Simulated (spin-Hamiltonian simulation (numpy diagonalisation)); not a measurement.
# Two EPR spectra of O₂⁻

Both are simulated powder spectra of the superoxide ion O₂⁻ at 9.4 GHz, from spin Hamiltonians that differ in one respect. One sample has natural isotopes, the other (first curve) is enriched in ¹⁷O, whose nuclear spin is 5/2.

For spectrum 1: spin S = 1/2; g = 1.9874, 1.9961 and 2.3450 along x, y and z; A(¹⁷O) = −210, 30.0 and 30.0 MHz along x, y and z (enriched in ¹⁷O); one neighbouring Ga atom with an isotropic coupling of 107 MHz and a dipolar one of 2.20 MHz to ⁶⁹Ga.

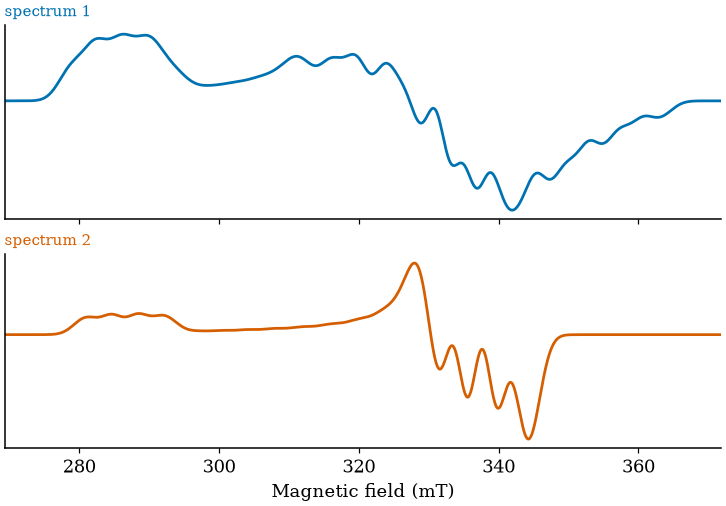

In the enriched sample the intensity moves into the six hyperfine components.
